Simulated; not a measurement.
**Geometry relaxation of C2H4FGa (charge +1)**

C2H4FGa, charge +1, multiplicity 2, computed with PBE0/def2-SVP, UKS.

The geometry comes from this level: PBE0-D4/def2-TZVP. Figures and captions count atoms from 1; the log counts them from 0 in places.

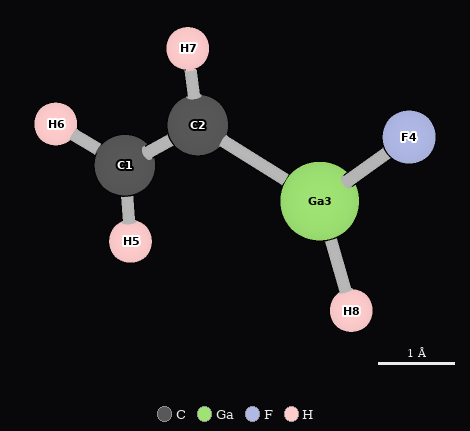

*The input geometry (ball-and-stick view, seen at a tilt; atoms are numbered from 1 in the order of the input). Sticks mark near contacts.*

## Input file
```yaml
crystal:
  periodic: [false, false, false]
  atoms:
    - {symbol: C, position_ang: [-0.837100, 1.175400, 0.060900]}
    - {symbol: C, position_ang: [0.342600, 0.569500, -0.065000]}
    - {symbol: Ga, position_ang: [0.481700, -1.360200, -0.007600]}
    - {symbol: F, position_ang: [2.110500, -2.006100, -0.199600]}
    - {symbol: H, position_ang: [-1.762100, 0.620500, 0.200100]}
    - {symbol: H, position_ang: [-0.941100, 2.257800, 0.031600]}
    - {symbol: H, position_ang: [1.232300, 1.179600, -0.202300]}
    - {symbol: H, position_ang: [-0.626900, -2.436700, 0.182000]}
basis:
  gaussian: {orbitals: def2-SVP}
total_charge: 1
magnetization: {spin_polarized: true, initial_magnetization: 1}
hamiltonian: {xc: pbe0}
relax: {}
```

Machine: 1 thread of Arm Neoverse V1, 24 GiB of memory available, shared host.

Launch command:
```bash
dft run job.yaml --threads 1 --pin off --max-ram 3480MiB --events-out events.jsonl --progress --plain --runs-dir runs
```

## Output
```
The last accepted step is kept in runs//last_step.txt (removed where the run ends without a failure and the disk answers)
Functional definition: PBE0
  name "PBE0"
  parameter a = 0.25
  parameter kappa = 0.804
  parameter beta = 0.06672455060314922
  exchange = (1 - a)*pbe_x(kappa = kappa, mu = beta*pi^2/3) + a*exact_x
  correlation = pbe_c(beta = beta)
1029 factors; integrals over basis functions are off by at most 3.5e-4 eV
mean field evaluation 1: about -57184.6443 eV, gradient 6.0e1 eV
mean field evaluation 2: about -57091.1838 eV, gradient 1.6e2 eV
mean field evaluation 4: about -57198.0080 eV, gradient 2.3e1 eV
mean field evaluation 8: about -57201.1350 eV, gradient 1.1e0 eV
mean field evaluation 16: about -57201.1596 eV, gradient 2.5e-2 eV
mean field evaluation 32: about -57201.1692 eV, gradient 8.9e-6 eV
mean field -57201.16986200 eV, -2102.1042200831 hartree, gradient 5.4e-6 eV, S^2 0.760042; 4 other end points of the search recorded, 0 dependent functions left out
the calculation of the forces begins
reference -57201.16989046 eV, -2102.1042211289 hartree; 28, 27 occupied and 66, 67 virtual orbitals, 1029 factors
relax step   1: F+E_penalty+E_count = -57201.16986200 eV  Δ(F+E_penalty+E_count) = +0.000e0 eV  max|allowed force component| = 1.845e0 eV/Å  Δτ_max = 0.0000 Å  (178 SCF iters, accepted)
these checks for a lower state are left out or cut short: starts, cluster_reference, orbital_swaps, neighbouring_geometries, increment
1029 factors; integrals over basis functions are off by at most 4.1e-4 eV
mean field -57201.63005686 eV, -2102.1211319320 hartree, gradient 2.4e-5 eV, S^2 0.758406; 1 other end points of the search recorded, 0 dependent functions left out
[... from here on the field's lines of each further geometry are left out, up to the last ...]
relax step   2: F+E_penalty+E_count = -57201.63005686 eV  Δ(F+E_penalty+E_count) = -4.602e-1 eV  max|allowed force component| = 1.798e0 eV/Å  Δτ_max = 0.1949 Å  (56 SCF iters, accepted)
relax step   3: F+E_penalty+E_count = -57201.80199421 eV  Δ(F+E_penalty+E_count) = -1.719e-1 eV  max|allowed force component| = 1.016e0 eV/Å  Δτ_max = 0.1951 Å  (42 SCF iters, accepted)
relax step   4: F+E_penalty+E_count = -57201.88137037 eV  Δ(F+E_penalty+E_count) = -7.938e-2 eV  max|allowed force component| = 9.611e-1 eV/Å  Δτ_max = 0.1804 Å  (38 SCF iters, accepted)
relax step   5: F+E_penalty+E_count = -57201.88209313 eV  Δ(F+E_penalty+E_count) = -7.228e-4 eV  max|allowed force component| = 2.613e0 eV/Å  Δτ_max = 0.1570 Å  (39 SCF iters, accepted)
relax step   6: F+E_penalty+E_count = -57201.87416060 eV  Δ(F+E_penalty+E_count) = +7.933e-3 eV  max|allowed force component| = 1.686e0 eV/Å  Δτ_max = 0.2000 Å  (38 SCF iters, rejected (line search))
relax step   7: F+E_penalty+E_count = -57201.99043662 eV  Δ(F+E_penalty+E_count) = -1.083e-1 eV  max|allowed force component| = 3.099e-1 eV/Å  Δτ_max = 0.0731 Å  (38 SCF iters, accepted)
relax step   8: F+E_penalty+E_count = -57201.99613381 eV  Δ(F+E_penalty+E_count) = -5.697e-3 eV  max|allowed force component| = 2.668e-1 eV/Å  Δτ_max = 0.1000 Å  (38 SCF iters, accepted)
relax step   9: F+E_penalty+E_count = -57202.00130203 eV  Δ(F+E_penalty+E_count) = -5.168e-3 eV  max|allowed force component| = 1.142e-1 eV/Å  Δτ_max = 0.0417 Å  (37 SCF iters, accepted)
relax step  10: F+E_penalty+E_count = -57202.00206077 eV  Δ(F+E_penalty+E_count) = -7.587e-4 eV  max|allowed force component| = 5.206e-2 eV/Å  Δτ_max = 0.0162 Å  (38 SCF iters, accepted)
relax step  11: F+E_penalty+E_count = -57202.00236442 eV  Δ(F+E_penalty+E_count) = -3.037e-4 eV  max|allowed force component| = 3.612e-2 eV/Å  Δτ_max = 0.0294 Å  (38 SCF iters, accepted)
relax step  12: F+E_penalty+E_count = -57202.00267753 eV  Δ(F+E_penalty+E_count) = -3.131e-4 eV  max|allowed force component| = 3.147e-2 eV/Å  Δτ_max = 0.0268 Å  (37 SCF iters, accepted)
relax step  13: F+E_penalty+E_count = -57202.00286340 eV  Δ(F+E_penalty+E_count) = -1.859e-4 eV  max|allowed force component| = 2.932e-2 eV/Å  Δτ_max = 0.0301 Å  (37 SCF iters, accepted)
relax step  14: F+E_penalty+E_count = -57202.00297114 eV  Δ(F+E_penalty+E_count) = -1.077e-4 eV  max|allowed force component| = 4.324e-2 eV/Å  Δτ_max = 0.0295 Å  (37 SCF iters, accepted)
relax step  15: F+E_penalty+E_count = -57202.00298791 eV  Δ(F+E_penalty+E_count) = -1.677e-5 eV  max|allowed force component| = 2.546e-2 eV/Å  Δτ_max = 0.0035 Å  (31 SCF iters, accepted)
the calculation of the forces begins
reference -57202.00303683 eV, -2102.1348386932 hartree; 28, 27 occupied and 66, 67 virtual orbitals, 1029 factors
relax step  16: F+E_penalty+E_count = -57202.00300845 eV  Δ(F+E_penalty+E_count) = -2.054e-5 eV  max|allowed force component| = 7.928e-3 eV/Å  Δτ_max = 0.0057 Å  (32 SCF iters, accepted)
1029 factors; integrals over basis functions are off by at most 3.9e-4 eV
mean field evaluation 160: about -57109.7724 eV, gradient 1.5e2 eV
```

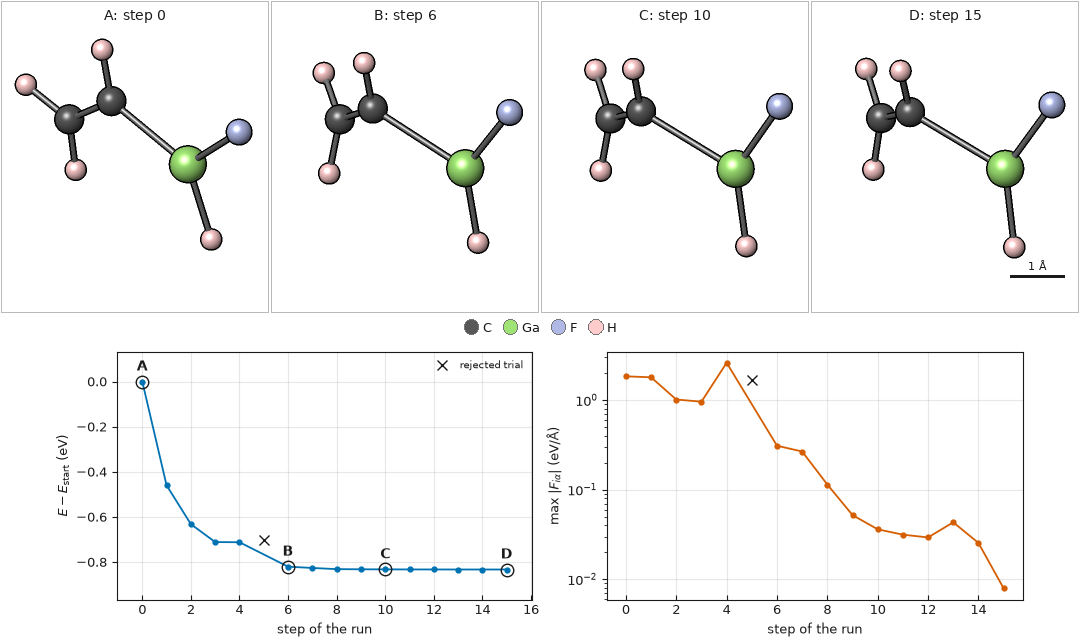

*Frames of the relaxation (ball-and-stick view, seen at a tilt) above the curves, on which the letters mark them (the first geometry is step 0 here and step 1 in the log).*

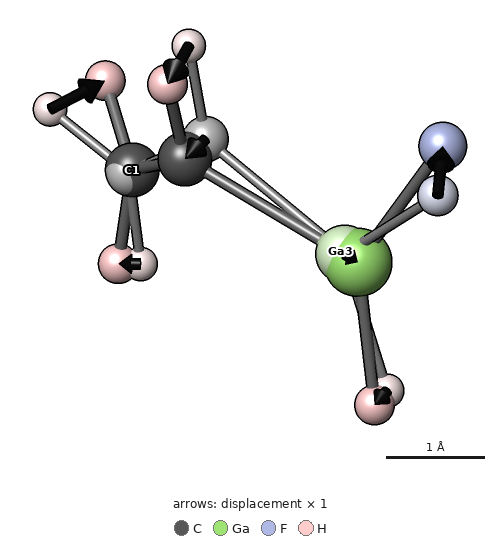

*Start (faint) and end (solid) with the displacements as black arrows, at true length (ball-and-stick view, seen at a tilt). The two geometries are laid on each other by the best rigid fit.*

Over 15 geometry steps the energy falls by 0.833 eV. Largest force component: 1.8 eV/Å at the start, 0.0079 eV/Å at the end. The line search rejected the trial step at point 5 (counted from 0) and went back. H6 moves most after the best rigid fit: 0.68 Å. Largest moves by element: H 0.68 Å, F 0.66 Å, C 0.33 Å, Ga 0.16 Å. Among the contacts that change: C2–Ga3 1.936 → 2.111 Å, Ga3–F4 1.763 → 1.718 Å, Ga3–H8 1.557 → 1.536 Å, C1–H6 1.088 → 1.106 Å. Among the angles that change: F4–Ga3–H8 114.7° → 138.9°, C2–Ga3–F4 115.4° → 101.2°, Ga3–C2–H7 120.3° → 108.7°. (Atoms are counted from 1 in the order of the input.)

```
mean field -57202.00300845 eV, -2102.1348376504 hartree, gradient 1.5e-5 eV, S^2 0.755995; 1 other end points of the search recorded, 0 dependent functions left out
the calculation of the forces begins
reference -57202.00303683 eV, -2102.1348386932 hartree; 28, 27 occupied and 66, 67 virtual orbitals, 1029 factors
Total energy: -57202.00303683 eV, -2102.1348386932 hartree
Atom 0 at    -0.844073     1.175755     0.015052 Å, force    -0.001335    -0.001516    -0.002410 eV/Å
Atom 1 at     0.311710     0.556242     0.270872 Å, force     0.001393    -0.007928     0.004254 eV/Å
Atom 2 at     0.489549    -1.523440    -0.043446 Å, force     0.001505     0.003065    -0.002744 eV/Å
Atom 3 at     2.050742    -1.621494    -0.754878 Å, force    -0.000496    -0.001122     0.000698 eV/Å
Atom 4 at    -1.827085     0.799243     0.337843 Å, force    -0.000800     0.000459     0.000629 eV/Å
Atom 5 at    -0.852914     2.092429    -0.603877 Å, force    -0.000680     0.002855    -0.000556 eV/Å
Atom 6 at     1.321374     0.983181     0.396318 Å, force     0.000890     0.002884    -0.000868 eV/Å
Atom 7 at    -0.649404    -2.462117     0.382216 Å, force    -0.000477     0.001303     0.000997 eV/Å
Dipole moment:    -0.917825     0.888140     0.294143 e Å
```

## Trajectory as extended XYZ (Å, eV, eV/Å), 13 of the 16 frames kept, from step=1 to step=16
```
8
Properties=species:S:1:pos:R:3:forces:R:3 step=1 energy=-57201.16986
C    -0.8371    1.1754    0.0609   -0.2330  -0.9793   0.3163
C     0.3426    0.5695   -0.0650   -0.9224   1.8448  -0.4292
Ga    0.4817   -1.3602   -0.0076    1.6879  -1.6889  -0.6774
F     2.1105   -2.0061   -0.1996   -0.8074   0.5152   0.1268
H    -1.7621    0.6205    0.2001   -0.4486  -0.0040   0.5972
H    -0.9411    2.2578    0.0316    0.0083   0.6005  -0.7180
H     1.2323    1.1796   -0.2023    1.1661  -0.3276   0.6053
H    -0.6269   -2.4367    0.1820   -0.4508   0.0393   0.1789
8
Properties=species:S:1:pos:R:3:forces:R:3 step=2 energy=-57201.63006
C    -0.8564    1.1767    0.0865   -0.6623   0.4956  -0.4332
C     0.3200    0.5750   -0.1211    0.7177   1.2425   0.4536
Ga    0.5068   -1.3971   -0.1248    0.7419  -1.7985  -0.1284
F     2.1498   -1.9856   -0.2013   -0.5723   0.5021  -0.0726
H    -1.7792    0.6393    0.3735    0.1505   0.2495   0.2936
H    -0.9706    2.2647   -0.1609   -0.0463  -0.5371  -0.0862
H     1.2903    1.1416   -0.0395   -0.3741  -0.5800   0.0468
H    -0.6609   -2.4148    0.1877    0.0450   0.4259  -0.0736
8
Properties=species:S:1:pos:R:3:forces:R:3 step=3 energy=-57201.80199
C    -0.8883    1.1888    0.0217   -0.0657   0.2428   0.6402
C     0.3128    0.5642   -0.0317    0.0355   0.7955   0.2335
Ga    0.5321   -1.4709   -0.1510    0.2503  -1.0161   0.1918
F     2.2014   -1.9440   -0.2757   -0.4959   0.3927  -0.0857
H    -1.7857    0.7277    0.5428    0.7103   0.4601  -0.6881
H    -0.9838    2.2501   -0.3550   -0.1341  -0.8379   0.0371
H     1.2959    1.1050    0.0871   -0.5362  -0.4018  -0.1586
H    -0.6846   -2.4211    0.1619    0.2358   0.3648  -0.1701
8
Properties=species:S:1:pos:R:3:forces:R:3 step=5 energy=-57201.88209
C    -0.8537    1.1978    0.0569   -0.0037  -0.0122  -0.1837
C     0.3276    0.5459    0.1475   -0.3780   0.7010   0.0219
Ga    0.5288   -1.5258   -0.0457   -2.6133  -0.0010   0.5577
F     2.1082   -1.7467   -0.4765    2.5081  -0.2724  -0.6572
H    -1.7958    0.8041    0.5016    0.3215   0.1983  -0.1437
H    -0.9507    2.1467   -0.5449    0.1082  -0.6090   0.3576
H     1.3171    1.0468    0.1861   -0.0680  -0.1926   0.0105
H    -0.6818   -2.4689    0.1751    0.1251   0.1878   0.0370
8
Properties=species:S:1:pos:R:3:forces:R:3 step=6 energy=-57201.87416 accepted=F
C    -0.8434    1.1355    0.0623    0.2298   0.1319  -0.0675
C     0.3707    0.5853    0.2244   -0.2254   0.3465  -0.1768
Ga    0.4611   -1.4730   -0.1446    1.6845  -0.5248   0.1647
F     2.1889   -1.7744   -0.4564   -1.6860   0.3767   0.1693
H    -1.7276    0.7500    0.5849   -0.2450  -0.0683  -0.1006
H    -0.9959    1.9804   -0.6463    0.0243  -0.0947   0.2518
H     1.3407    1.1056    0.2218    0.1904  -0.1379  -0.0821
H    -0.7947   -2.3095    0.1539    0.0274  -0.0294  -0.1588
8
Properties=species:S:1:pos:R:3:forces:R:3 step=7 energy=-57201.99044
C    -0.8511    1.1718    0.0465    0.1769  -0.0257   0.0445
C     0.3409    0.5674    0.1911   -0.2416   0.3099  -0.0626
Ga    0.5000   -1.5166   -0.0437   -0.0517  -0.1107  -0.0613
F     2.1347   -1.7280   -0.5292    0.0238   0.0427   0.0090
H    -1.7807    0.7773    0.4889    0.0020   0.0423  -0.0525
H    -0.9499    2.0897   -0.5725    0.0291  -0.1797   0.0746
H     1.3329    1.0541    0.2217    0.0122  -0.1226   0.0153
H    -0.7268   -2.4158    0.1972    0.0494   0.0438   0.0330
8
Properties=species:S:1:pos:R:3:forces:R:3 step=9 energy=-57202.00130
C    -0.8488    1.1834    0.0334   -0.1050  -0.0383   0.0412
C     0.3148    0.5599    0.2317    0.1142  -0.0213   0.0041
Ga    0.4886   -1.5306   -0.0455    0.0966   0.0171  -0.0409
F     2.1033   -1.6444   -0.6338   -0.1026   0.0139   0.0366
H    -1.8105    0.8171    0.4261   -0.0037   0.0100  -0.0204
H    -0.8937    2.0889   -0.5975    0.0044   0.0419  -0.0280
H     1.3288    0.9921    0.2975   -0.0070  -0.0359  -0.0010
H    -0.6827   -2.4666    0.2882    0.0032   0.0126   0.0085
8
Properties=species:S:1:pos:R:3:forces:R:3 step=10 energy=-57202.00206
C    -0.8488    1.1825    0.0333   -0.0181  -0.0521   0.0104
C     0.3147    0.5574    0.2356    0.0146   0.0193  -0.0058
Ga    0.4887   -1.5297   -0.0458    0.0384   0.0139  -0.0212
F     2.0974   -1.6347   -0.6454   -0.0381  -0.0010   0.0118
H    -1.8144    0.8142    0.4129   -0.0078   0.0060   0.0024
H    -0.8885    2.0904   -0.5959    0.0091   0.0229  -0.0130
H     1.3304    0.9835    0.3045    0.0034  -0.0100   0.0086
H    -0.6796   -2.4638    0.3008   -0.0014   0.0011   0.0067
8
Properties=species:S:1:pos:R:3:forces:R:3 step=11 energy=-57202.00236
C    -0.8492    1.1786    0.0261    0.0289   0.0107   0.0361
C     0.3131    0.5559    0.2426   -0.0267   0.0014  -0.0048
Ga    0.4895   -1.5289   -0.0458   -0.0040   0.0094  -0.0059
F     2.0873   -1.6257   -0.6714    0.0011  -0.0100  -0.0031
H    -1.8201    0.8135    0.3954    0.0013  -0.0134  -0.0118
H    -0.8784    2.0928   -0.5959    0.0012  -0.0060  -0.0148
H     1.3298    0.9766    0.3262   -0.0036   0.0101   0.0014
H    -0.6721   -2.4629    0.3230    0.0017  -0.0023   0.0028
8
Properties=species:S:1:pos:R:3:forces:R:3 step=12 energy=-57202.00268
C    -0.8463    1.1780    0.0251   -0.0315   0.0096  -0.0167
C     0.3136    0.5555    0.2516    0.0121   0.0017   0.0178
Ga    0.4882   -1.5266   -0.0474    0.0053   0.0026   0.0068
F     2.0768   -1.6246   -0.6960   -0.0018  -0.0073  -0.0052
H    -1.8212    0.8093    0.3804    0.0025  -0.0064  -0.0028
H    -0.8715    2.0889   -0.6023    0.0067   0.0019   0.0083
H     1.3269    0.9810    0.3489    0.0073  -0.0004  -0.0065
H    -0.6666   -2.4618    0.3397   -0.0007  -0.0018  -0.0017
8
Properties=species:S:1:pos:R:3:forces:R:3 step=13 energy=-57202.00286
C    -0.8452    1.1760    0.0214   -0.0293   0.0155  -0.0269
C     0.3134    0.5559    0.2609    0.0107  -0.0015   0.0196
Ga    0.4890   -1.5246   -0.0455    0.0190  -0.0023  -0.0067
F     2.0657   -1.6223   -0.7239   -0.0219  -0.0049   0.0069
H    -1.8248    0.8037    0.3605    0.0155  -0.0018  -0.0003
H    -0.8631    2.0891   -0.6036    0.0043  -0.0063   0.0149
H     1.3255    0.9814    0.3709   -0.0022   0.0023  -0.0059
H    -0.6606   -2.4594    0.3594    0.0039  -0.0009  -0.0016
8
Properties=species:S:1:pos:R:3:forces:R:3 step=15 energy=-57202.00299
C    -0.8442    1.1742    0.0159   -0.0255   0.0162  -0.0050
C     0.3129    0.5568    0.2700    0.0144  -0.0067   0.0018
Ga    0.4896   -1.5225   -0.0460    0.0035  -0.0029   0.0075
F     2.0533   -1.6251   -0.7513   -0.0036   0.0008  -0.0016
H    -1.8274    0.7967    0.3389    0.0188   0.0025  -0.0035
H    -0.8547    2.0922   -0.6018   -0.0003  -0.0085   0.0049
H     1.3224    0.9854    0.3936   -0.0090  -0.0040  -0.0001
H    -0.6520   -2.4579    0.3808    0.0016   0.0025  -0.0039
8
Properties=species:S:1:pos:R:3:forces:R:3 step=16 energy=-57202.00301
C    -0.8441    1.1758    0.0151   -0.0013  -0.0015  -0.0024
C     0.3117    0.5562    0.2709    0.0014  -0.0079   0.0043
Ga    0.4895   -1.5234   -0.0434    0.0015   0.0031  -0.0027
F     2.0507   -1.6215   -0.7549   -0.0005  -0.0011   0.0007
H    -1.8271    0.7992    0.3378   -0.0008   0.0005   0.0006
H    -0.8529    2.0924   -0.6039   -0.0007   0.0029  -0.0006
H     1.3214    0.9832    0.3963    0.0009   0.0029  -0.0009
H    -0.6494   -2.4621    0.3822   -0.0005   0.0013   0.0010
```

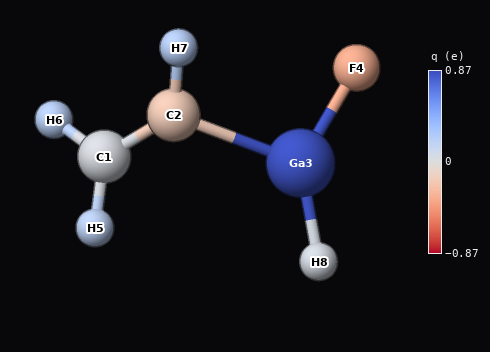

*Mulliken charges, as the colour of each atom (ball-and-stick view, seen on its broad side; atoms are numbered from 1 in the order of the input).*

By element: C −0.16 to +0.03, Ga +0.83, F −0.33 and H +0.05 to +0.21 e.

## Results in brief

- outcome: converged
- total energy: −2102.134839 hartree
- basis functions: 94
- largest force: 0.009 eV/Å
- ⟨S²⟩: 0.756
- SCF solution under orbital rotations: stable
- wall time: 2.4 min
- peak memory: 0.29 GiB
